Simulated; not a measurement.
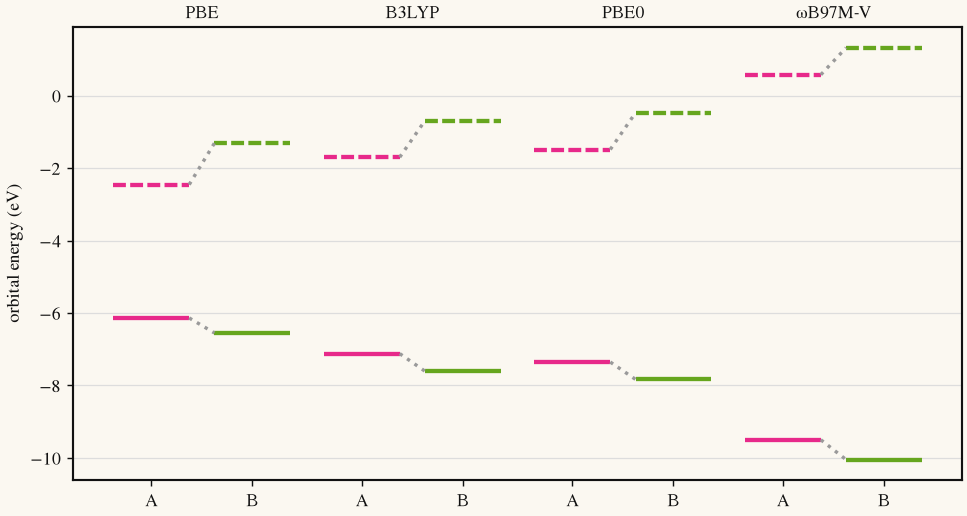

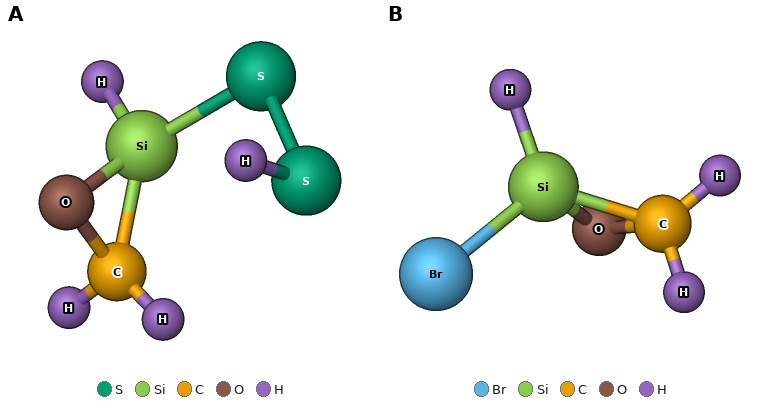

One change: A, CH₄OS₂Si (SMILES SS[Si@H]1CO1), becomes B, CH₃BrOSi (SMILES Br[Si@H]1CO1). HS₂ on Si is replaced by Br. HOMO (solid) and LUMO (dashed) computed in def2-TZVPP at PBE0-D4/def2-TZVP geometries, both minima by their frequencies, gas phase. Empty levels above zero depend strongly on the basis.

> What does the change do to HOMO and LUMO?

PBE: the HOMO falls by 0.42 eV, the LUMO rises by 1.15 eV, and the separation goes from 3.68 to 5.24 eV. B3LYP: the HOMO falls by 0.49 eV, the LUMO rises by 1.01 eV, and the separation goes from 5.42 to 6.92 eV. PBE0: the HOMO falls by 0.48 eV, the LUMO rises by 1.01 eV, and the separation goes from 5.87 to 7.36 eV. ωB97M-V: the HOMO falls by 0.55 eV, the LUMO rises by 0.74 eV, and the separation goes from 10.08 to 11.37 eV.

> Do the functionals agree on the effect?

They agree on the direction for both levels; the HOMO shift lies between −0.55 and −0.42 eV and the LUMO shift between 0.74 and 1.15 eV, while the separations themselves differ by up to 6.4 eV between functionals.

Note: one conformer of each flexible molecule.
